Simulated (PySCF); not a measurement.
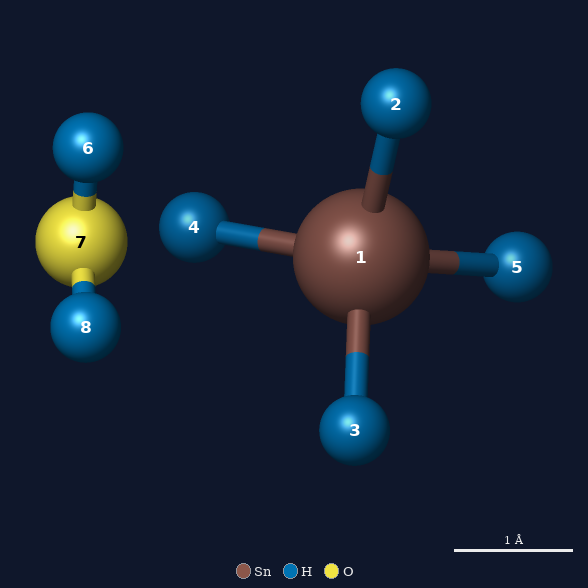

Atoms carry their numbers in the input. The computed structure is the end point of a PBE0-D4/def2-TZVP optimisation. No frequency run is at hand to confirm it as a minimum.

> What is the geometry at O7?

O7 has 2 neighbours (H6 at 0.96, H8 at 0.96 Å); the arrangement is bent.

> How are the neighbours of atom 1 arranged?

Sn1 has 4 neighbours (H2 at 1.70, H3 at 1.70, H4 at 1.70, H5 at 1.72 Å); the arrangement is tetrahedral.

The PBE0-D4/def2-TZVP run behind this (8 atoms in its input) took 8.1 min on 4 threads of Intel Xeon at 2.5 GHz. The host was shared with other jobs.
